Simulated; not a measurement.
**Single-point calculation, with input and output: Mn₅Ge₂Si**

- system: Mn₅Ge₂Si (Ama2, 16 atoms in the cell)
- method: DFT PBE, scalar-relativistic, plane waves, PAW

The structure was built on a prototype by a generator; it need not be a known phase.

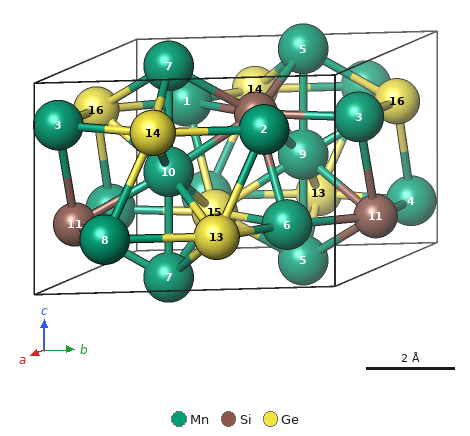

The structure (ball-and-stick view of the cell of the calculation, seen slightly off an axis; atoms are numbered from 1 in the order of the input).

The input:
```yaml
crystal:
  lattice:
    - [7.0731117381, 0.0366022697, 0.0]
    - [-3.5048573687, 6.0705910416, 0.0]
    - [0.0, 0.0, 4.9072893124]
  atoms:
    - { symbol: Mn, position: [0.252414843, 0.252765716, 0.75], spin: 3.09 }
    - { symbol: Mn, position: [-0.0068608433, 0.7616795268, 0.75], spin: 3.27 }
    - { symbol: Mn, position: [0.7488467775, -0.0061462335, 0.75], spin: 3.14 }
    - { symbol: Mn, position: [0.252414843, -0.000350873, 0.25], spin: 3.09 }
    - { symbol: Mn, position: [0.3395813089, 0.6697906545, 0.0], spin: 2.19 }
    - { symbol: Mn, position: [0.7488467775, 0.754993011, 0.25], spin: 3.14 }
    - { symbol: Mn, position: [0.66739486, 0.33369743, 0.0], spin: 2.19 }
    - { symbol: Mn, position: [-0.0068608433, 0.2314596299, 0.25], spin: 3.27 }
    - { symbol: Mn, position: [0.3395813089, 0.6697906545, 0.5], spin: 2.19 }
    - { symbol: Mn, position: [0.66739486, 0.33369743, 0.5], spin: 2.19 }
    - { symbol: Si, position: [0.604133456, 0.0008048448, 0.25], spin: -0.14 }
    - { symbol: Si, position: [0.604133456, 0.6033286112, 0.75], spin: -0.14 }
    - { symbol: Ge, position: [0.0008026844, 0.6065742045, 0.25], spin: -0.12 }
    - { symbol: Ge, position: [0.0008026844, 0.39422848, 0.75], spin: -0.12 }
    - { symbol: Ge, position: [0.3936869035, 0.3937781106, 0.25], spin: -0.12 }
    - { symbol: Ge, position: [0.3936869035, -9.12071e-05, 0.75], spin: -0.12 }
basis:
  ecutwfc: 420
kpoints:
  mp_grid: { grid: [6, 6, 8] }
  band_path: { path: [[0.0, 0.0, 0.0], [0.05, 0.0, 0.0]], npoints: 1 }
hamiltonian:
  xc: pbe
scf:
  occupations: { method: gaussian, width: 0.1 }
  n_extra_bands: 11
output:
  forces: true
  stress: true
  eigenvalues: true
  populations: true
magnetization:
  spin_polarized: true
```

Run as:
```bash
dft run input.yaml --threads 8 --pin off --max-ram 22528MiB --backend cpu --events-out ev --progress --plain --runs-dir out
```

The program's output:
```
Error: inconsistent input (scf.n_extra_bands): n_bands = 118 cannot host the net starting moment |Σ_I m_I| = 27.0000 μB: with N_el = 214 the majority spin channel must hold (N_el + |M|)/2 = 120.5000 electrons at no more than one per band — at least 121 bands (118 bands cap the reachable moment at 2·n_bands − N_el = 22.0000 μB); raise scf.n_extra_bands until at least 121 bands are solved (omitted, it auto-derives to 146) or lower the seeds (crystal.atoms[].spin / magnetization.per_species / magnetization.initial_magnetization)
```

Outcome:

- outcome: refused by the program
- space group (tolerance 0.01 Å): Ama2 (40)
- hardware: 8 threads of Intel Xeon (Sapphire Rapids), 64 GiB of memory available, shared host

Diagnosis:

The program refused the input: “inconsistent input (scf.n_extra_bands): n_bands = 118 cannot host the net starting moment |Σ_I m_I| = 27.0000 μB: with N_el = 214 the majority spin channel must hold (N_el + |M|)/2 = 120.5000 electrons at no more than one per band — at least 121 bands (118 bands cap the reachable moment at 2·n_bands − N_el = 22.0000 μB) …”

Cost: the run behind this (16 atoms in its input) lasted 0.05 s of wall time on 8 threads of Intel Xeon Platinum 8488C (Sapphire Rapids). The machine was shared, so the time is rough. The program was a development build.
